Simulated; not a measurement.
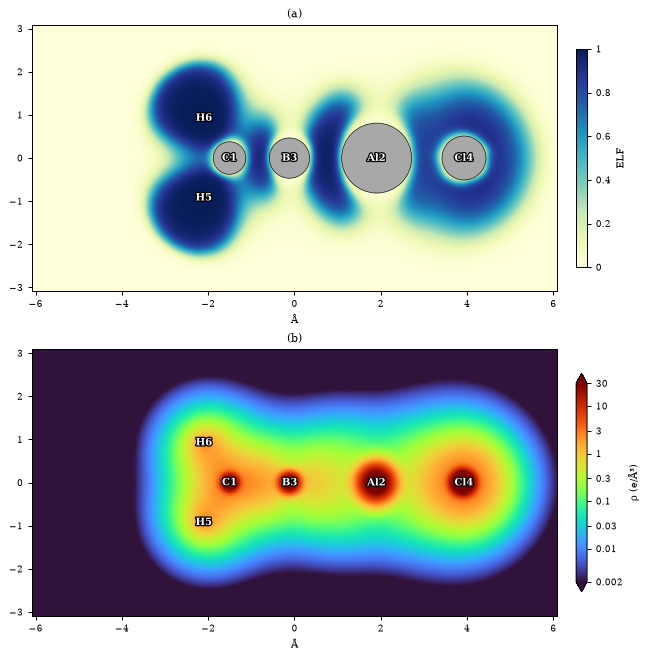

The picture shows: CH2AlBCl (SMILES C=[B][Al+][Cl]) (charge +1). (a) ELF; (b) total electron density on the molecular plane. Grey discs cover the atomic cores in the ELF map.

Geometry: r2SCAN-D4/def2-SVP.

Theory: isolated molecule in a Gaussian basis; Kohn-Sham density functional theory, functional PBE0.

```yaml
atoms:
  - { symbol: C, position_ang: [0.5967, 1.8599, -0.4548] }
  - { symbol: Al, position_ang: [-2.0527, 0.2068, -1.8253] }
  - { symbol: B, position_ang: [-0.4823, 1.1876, -1.0135] }
  - { symbol: Cl, position_ang: [-3.6247, -0.7761, -2.6374] }
  - { symbol: H, position_ang: [0.9316, 2.8492, -0.8017] }
  - { symbol: H, position_ang: [1.1924, 1.4493, 0.3746] }
```

Interpret the plot.

The section cuts through C, Al, B, Cl and H sites.
C–B (1.39 Å): ρ at the midpoint is about 1.9 e/Å³; the ELF peaks at about 0.95 between the atoms: a covalent bond.
Al–B (2.02 Å): ρ is about 0.64 e/Å³ halfway; the ELF peaks at about 1 between the atoms (a shared electron pair).
Al–Cl (2.02 Å): the density is about 0.85 e/Å³ at the midpoint; the ELF peaks at about 0.85 in the valence shell of Cl, 0.9 Å from its nucleus, and is about 0.80 at the midpoint.
C–H (1.10 Å): the density is about 1.9 e/Å³ at the midpoint; the ELF climbs to about 1 towards the hydrogen, as it does in any bond to H; a covalent bond by its length.
The ELF also peaks beside Cl4, away from the bonds: lone-pair regions.

The run behind this (6 atoms in its input) took 13 s of wall time on one thread of Intel Xeon at 2.5 GHz (Skylake/Cascade Lake). Launch command: `dft run input.yaml --threads 1 --pin off --max-ram 2610MiB --events-out events.jsonl --progress --plain --runs-dir runs`. The host was shared, and the program was a development build.
